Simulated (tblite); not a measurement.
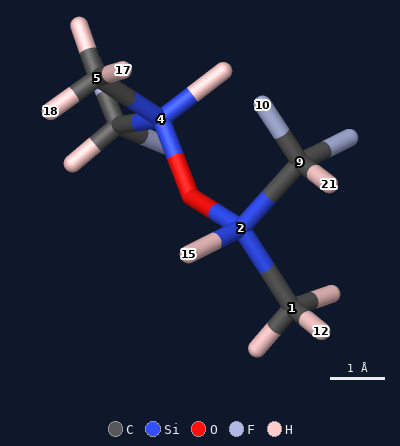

The structure as given in the input (stick view, seen at a tilt; atoms are numbered from 1 in the order of the input). Bond lengths as drawn: C–F 1.35 to 1.36 Å, C–H 1.09 to 1.11 Å, C–Si 1.85 to 1.89 Å, H–Si 1.47 to 1.50 Å and O–Si 1.67 to 1.68 Å.

# Geometry relaxation, with input and output: C$_{4}$H$_{10}$F$_{4}$OSi$_{2}$ (part 1 of 2)

C$_{4}$H$_{10}$F$_{4}$OSi$_{2}$, SMILES C[Si@H](O[Si@H](C)C(F)F)C(F)F, computed with GFN2-xTB geometry optimisation, gas phase (tblite 0.8.0).

Input:
```
{"job": {"xc": "GFN2-xTB", "basis": "xTB", "kind": "relax"}, "charge": 0, "multiplicity": 1}
C     -2.391200     1.967800     0.583700
Si    -1.400600     0.412500     0.762500
O      0.159600     0.620900     0.176200
Si     1.346000    -0.257100    -0.599700
C      1.972600    -1.632300     0.527700
C      2.769300     0.768200    -1.173300
F      2.369800     1.645800    -2.135100
F      3.726500    -0.017100    -1.742500
C     -2.323000    -1.036200     0.068600
F     -1.610800    -2.177900     0.223900
F     -2.509000    -0.868100    -1.272000
H     -3.386600     1.856900     1.053600
H     -2.555400     2.212700    -0.462000
H     -1.888200     2.816200     1.054500
H     -1.234700     0.203500     2.238100
H      0.691800    -0.921400    -1.741800
H      1.158400    -2.287900     0.829600
H      2.432400    -1.222000     1.422500
H      2.723100    -2.233400     0.009100
H      3.251700     1.338400    -0.358700
H     -3.310500    -1.172700     0.534600
```

The first line tells a small driver script what to run in tblite; the rest is the geometry in Å.

Machine: 1 CPU thread, shared host.

Command:
```bash
OMP_NUM_THREADS=1 python <driver script> task.json out
```

The program's output:
```
step      E/eV     max force
  0   -1093.67287    3.257
  1   -1093.90941    1.262
  2   -1093.97770    0.442
  3   -1094.00961    0.494
  4   -1094.03759    0.416
  5   -1094.05799    0.370
  6   -1094.07191    0.238
  7   -1094.08211    0.197
  8   -1094.09066    0.224
  9   -1094.09844    0.204
 10   -1094.10418    0.168
 11   -1094.10870    0.138
 12   -1094.11333    0.131
 13   -1094.11827    0.125
 14   -1094.12249    0.129
 15   -1094.12546    0.120
 16   -1094.12792    0.113
 17   -1094.13061    0.114
 18   -1094.13334    0.111
 19   -1094.13567    0.089
 20   -1094.13748    0.083
 21   -1094.13898    0.084
 22   -1094.14045    0.085
 23   -1094.14201    0.087
 24   -1094.14379    0.090
 25   -1094.14600    0.110
 26   -1094.14842    0.125
 27   -1094.15026    0.090
 28   -1094.15139    0.087
 29   -1094.15229    0.080
 30   -1094.15336    0.100
 31   -1094.15460    0.099
 32   -1094.15557    0.073
 33   -1094.15617    0.062
 34   -1094.15667    0.060
 35   -1094.15730    0.086
 36   -1094.15798    0.077
 37   -1094.15854    0.053
 38   -1094.15900    0.058
 39   -1094.15964    0.077
 40   -1094.16076    0.129
 41   -1094.16238    0.145
 42   -1094.16384    0.094
 43   -1094.16462    0.050
 44   -1094.16512    0.052
 45   -1094.16575    0.079
 46   -1094.16668    0.099
 47   -1094.16772    0.081
 48   -1094.16857    0.090
 49   -1094.16922    0.077
 50   -1094.16982    0.061
 51   -1094.17032    0.057
 52   -1094.17062    0.034
 53   -1094.17062    0.034
 54   -1094.17070    0.030
 55   -1094.17094    0.026
 56   -1094.17106    0.031
 57   -1094.17139    0.041
 58   -1094.17162    0.046
 59   -1094.17186    0.042
 60   -1094.17207    0.038
 61   -1094.17229    0.033
 62   -1094.17251    0.035
 63   -1094.17275    0.040
 64   -1094.17306    0.055
 65   -1094.17349    0.071
 66   -1094.17401    0.060
 67   -1094.17451    0.054
 68   -1094.17488    0.041
 69   -1094.17513    0.041
 70   -1094.17531    0.038
 71   -1094.17550    0.033
 72   -1094.17570    0.038
 73   -1094.17595    0.049
 74   -1094.17626    0.065
 75   -1094.17658    0.059
 76   -1094.17687    0.043
 77   -1094.17711    0.043
 78   -1094.17732    0.041
 79   -1094.17751    0.045
 80   -1094.17769    0.034
 81   -1094.17788    0.034
 82   -1094.17810    0.038
 83   -1094.17831    0.042
 84   -1094.17846    0.032
 85   -1094.17858    0.024
 86   -1094.17869    0.026
 87   -1094.17884    0.038
 88   -1094.17904    0.045
 89   -1094.17923    0.036
 90   -1094.17941    0.032
 91   -1094.17962    0.037
 92   -1094.17989    0.053
 93   -1094.18023    0.055
 94   -1094.18054    0.034
 95   -1094.18078    0.033
 96   -1094.18104    0.037
 97   -1094.18141    0.061
 98   -1094.18184    0.061
 99   -1094.18219    0.036
100   -1094.18239    0.030
101   -1094.18253    0.029
102   -1094.18273    0.046
103   -1094.18300    0.047
104   -1094.18326    0.033
105   -1094.18346    0.031
106   -1094.18364    0.038
107   -1094.18388    0.042
108   -1094.18418    0.041
109   -1094.18452    0.040
110   -1094.18484    0.034
111   -1094.18515    0.053
112   -1094.18544    0.049
113   -1094.18568    0.031
114   -1094.18587    0.032
115   -1094.18606    0.048
116   -1094.18635    0.071
117   -1094.18676    0.075
118   -1094.18714    0.066
119   -1094.18743    0.035
120   -1094.18756    0.024
121   -1094.18762    0.020
122   -1094.18769    0.022
123   -1094.18776    0.016
124   -1094.18781    0.019
125   -1094.18786    0.021
126   -1094.18793    0.026
127   -1094.18802    0.033
128   -1094.18813    0.027
129   -1094.18821    0.015
130   -1094.18828    0.018
131   -1094.18834    0.021
132   -1094.18842    0.023
133   -1094.18852    0.019
134   -1094.18862    0.019
135   -1094.18873    0.029
136   -1094.18887    0.039
137   -1094.18908    0.042
138   -1094.18936    0.038
139   -1094.18963    0.030
140   -1094.18983    0.026
141   -1094.19000    0.030
142   -1094.19018    0.033
143   -1094.19040    0.035
144   -1094.19061    0.027
145   -1094.19076    0.025
146   -1094.19087    0.034
147   -1094.19097    0.026
148   -1094.19111    0.021
149   -1094.19125    0.022
150   -1094.19136    0.023
151   -1094.19147    0.022
152   -1094.19158    0.021
153   -1094.19171    0.019
154   -1094.19188    0.028
155   -1094.19212    0.031
156   -1094.19242    0.039
157   -1094.19276    0.040
158   -1094.19299    0.059
159   -1094.19340    0.040
160   -1094.19376    0.039
161   -1094.19422    0.047
162   -1094.19443    0.036
163   -1094.19462    0.027
164   -1094.19473    0.021
165   -1094.19482    0.017
166   -1094.19490    0.015
167   -1094.19497    0.020
168   -1094.19502    0.019
169   -1094.19506    0.015
170   -1094.19510    0.010
171   -1094.19513    0.014
172   -1094.19516    0.015
173   -1094.19518    0.010
174   -1094.19520    0.010
175   -1094.19522    0.009
176   -1094.19523    0.009
177   -1094.19524    0.005
178   -1094.19525    0.005
179   -1094.19525    0.006
180   -1094.19526    0.008
181   -1094.19527    0.008
182   -1094.19528    0.006
183   -1094.19528    0.006
184   -1094.19529    0.007
185   -1094.19530    0.010
186   -1094.19531    0.009
187   -1094.19533    0.008
188   -1094.19535    0.009
189   -1094.19537    0.013
190   -1094.19540    0.015
191   -1094.19542    0.013
192   -1094.19545    0.016
193   -1094.19546    0.010
194   -1094.19548    0.015
195   -1094.19551    0.014
196   -1094.19552    0.009
197   -1094.19553    0.006
198   -1094.19555    0.009
199   -1094.19556    0.012
200   -1094.19558    0.015
201   -1094.19560    0.014
202   -1094.19562    0.014
203   -1094.19564    0.013
204   -1094.19566    0.010
205   -1094.19567    0.008
206   -1094.19568    0.007
207   -1094.19569    0.006
208   -1094.19570    0.005
209   -1094.19571    0.005
210   -1094.19571    0.005
211   -1094.19572    0.006
212   -1094.19572    0.005
213   -1094.19572    0.002
```

Trajectory as extended XYZ (Å, eV, eV/Å), 12 frames, from step=0 to step=213:
```
21
Properties=species:S:1:pos:R:3:forces:R:3 step=0 energy=-1093.67287
C    -2.3912    1.9678    0.5837   -0.7900   0.7030  -0.0720
Si   -1.4006    0.4125    0.7625    2.5740   1.2970   1.5170
O     0.1596    0.6209    0.1762   -0.6380  -0.5500  -0.0790
Si    1.3460   -0.2571   -0.5997   -2.5020  -1.5270   0.5320
C     1.9726   -1.6323    0.5277    0.2400  -0.0530   0.0430
C     2.7693    0.7682   -1.1733    0.8890   1.0530  -0.1190
F     2.3698    1.6458   -2.1351    0.2490   0.1260   0.0070
F     3.7265   -0.0171   -1.7425   -0.0610   0.1030   0.0470
C    -2.3230   -1.0362    0.0686   -0.4760  -0.5610  -0.5110
F    -1.6108   -2.1779    0.2239   -0.0510  -0.3800  -0.0490
F    -2.5090   -0.8681   -1.2720   -0.1490  -0.2400  -0.0740
H    -3.3866    1.8569    1.0536    0.5580   0.1080  -0.2310
H    -2.5554    2.2127   -0.4620   -0.0510   0.1490  -0.0280
H    -1.8882    2.8162    1.0545   -0.1580  -0.2220  -0.1430
H    -1.2347    0.2035    2.2381    0.0660  -0.2230  -0.5250
H     0.6918   -0.9214   -1.7418    0.1450   0.3100  -0.0400
H     1.1584   -2.2879    0.8296    0.1150   0.0880  -0.0270
H     2.4324   -1.2220    1.4225    0.0290  -0.1150   0.1110
H     2.7231   -2.2334    0.0091   -0.1420   0.0670   0.1710
H     3.2517    1.3384   -0.3587    0.1230   0.1090  -0.3360
H    -3.3105   -1.1727    0.5346    0.0300  -0.2410  -0.1920
21
Properties=species:S:1:pos:R:3:forces:R:3 step=19 energy=-1094.13567
C    -2.3710    2.0279    0.5654    0.0630  -0.0550   0.0140
Si   -1.3315    0.4755    0.8724   -0.0130   0.0350  -0.0100
O     0.1106    0.5333    0.1240   -0.0140  -0.0440   0.0010
Si    1.2295   -0.3910   -0.6462   -0.0140  -0.0270  -0.0040
C     1.9614   -1.6748    0.5428   -0.0450   0.0390  -0.0440
C     2.6878    0.7905   -1.1351   -0.0480  -0.0180   0.0250
F     2.3243    1.6790   -2.1003    0.0070   0.0050   0.0270
F     3.6721    0.0220   -1.6934    0.0040   0.0630   0.0180
C    -2.2951   -1.0201    0.0869    0.0410   0.0170   0.0340
F    -1.5619   -2.1650    0.2431   -0.0120  -0.0100  -0.0440
F    -2.4431   -0.8493   -1.2574    0.0300  -0.0440   0.0260
H    -3.3567    1.9218    1.0151    0.0700   0.0070  -0.0510
H    -2.5051    2.2048   -0.5017    0.0140   0.0190   0.0840
H    -1.9089    2.9101    1.0002    0.0050  -0.0410  -0.0670
H    -1.0773    0.0851    2.2590   -0.0120   0.0400  -0.0060
H     0.6545   -0.8529   -1.9029   -0.0270  -0.0380   0.0300
H     1.1910   -2.3599    0.8876    0.0370   0.0330   0.0060
H     2.4003   -1.1887    1.4152   -0.0440  -0.0700  -0.0340
H     2.7405   -2.2653    0.0661   -0.0460   0.0570   0.0160
H     3.1641    1.3694   -0.3314   -0.0230   0.0110  -0.0140
H    -3.2945   -1.2355    0.4900    0.0270   0.0210  -0.0080
21
Properties=species:S:1:pos:R:3:forces:R:3 step=38 energy=-1094.15900
C    -2.2985    2.0344    0.5400    0.0060  -0.0050  -0.0220
Si   -1.3072    0.4681    0.8883   -0.0090  -0.0270  -0.0030
O     0.1176    0.5150    0.1149   -0.0160  -0.0550   0.0060
Si    1.1950   -0.4302   -0.6835    0.0200   0.0170   0.0010
C     1.9240   -1.7011    0.5145   -0.0070   0.0130   0.0070
C     2.6090    0.8212   -1.1154    0.0120  -0.0020   0.0110
F     2.2425    1.7271   -2.0635   -0.0280  -0.0260   0.0120
F     3.6706    0.1444   -1.6452    0.0100   0.0160  -0.0010
C    -2.2521   -1.0438    0.1108    0.0030   0.0210  -0.0110
F    -1.5281   -2.1931    0.2725   -0.0150   0.0250   0.0390
F    -2.3628   -0.8726   -1.2377   -0.0110  -0.0140  -0.0050
H    -3.2881    1.9778    0.9840    0.0200   0.0320   0.0130
H    -2.4226    2.1899   -0.5287    0.0000   0.0010  -0.0290
H    -1.7981    2.9098    0.9413   -0.0150  -0.0050   0.0100
H    -1.0521    0.1302    2.2867   -0.0050  -0.0100  -0.0020
H     0.5913   -0.9257   -1.9127    0.0130   0.0220   0.0080
H     1.1589   -2.3956    0.8483    0.0070  -0.0180  -0.0220
H     2.3268   -1.2068    1.3970    0.0050  -0.0120   0.0200
H     2.7286   -2.2762    0.0665   -0.0300   0.0100  -0.0230
H     2.9999    1.3973   -0.2641    0.0050   0.0190  -0.0140
H    -3.2635   -1.2529    0.4855    0.0340  -0.0020   0.0070
21
Properties=species:S:1:pos:R:3:forces:R:3 step=58 energy=-1094.17162
C    -2.2462    2.0587    0.4943   -0.0020   0.0030   0.0030
Si   -1.3209    0.4621    0.8905   -0.0060   0.0200   0.0080
O     0.1210    0.4687    0.1517   -0.0080  -0.0050   0.0090
Si    1.2133   -0.4376   -0.6661   -0.0030   0.0070  -0.0010
C     1.9190   -1.7579    0.4892   -0.0030   0.0020  -0.0170
C     2.5704    0.8778   -1.0877    0.0230   0.0100  -0.0060
F     2.1362    1.7348   -2.0542   -0.0130   0.0070  -0.0040
F     3.6783    0.2738   -1.6070    0.0190  -0.0190   0.0020
C    -2.2555   -1.0677    0.1432    0.0060   0.0200   0.0030
F    -1.5285   -2.2016    0.3846   -0.0430  -0.0040   0.0160
F    -2.3347   -0.9696   -1.2137   -0.0100   0.0010   0.0060
H    -3.2296    2.0774    0.9543    0.0000  -0.0110  -0.0060
H    -2.3745    2.1913   -0.5777    0.0060  -0.0160   0.0050
H    -1.6941    2.9161    0.8668    0.0030   0.0020  -0.0150
H    -1.0995    0.1414    2.2994   -0.0040   0.0090  -0.0010
H     0.6250   -0.8939   -1.9180   -0.0030   0.0010  -0.0020
H     1.1408   -2.4688    0.7521    0.0220  -0.0050   0.0080
H     2.2938   -1.3202    1.4133   -0.0040  -0.0120  -0.0210
H     2.7323   -2.3094    0.0281    0.0040   0.0070  -0.0010
H     2.9177    1.5013   -0.2522   -0.0040   0.0030   0.0240
H    -3.2732   -1.2599    0.5087    0.0200  -0.0200  -0.0100
```

Run time: the GFN2-xTB geometry optimisation behind this (21 atoms in its input) took 3.5 s of wall time on one thread of Arm Neoverse N1. The machine was shared with other jobs, which can slow a run.
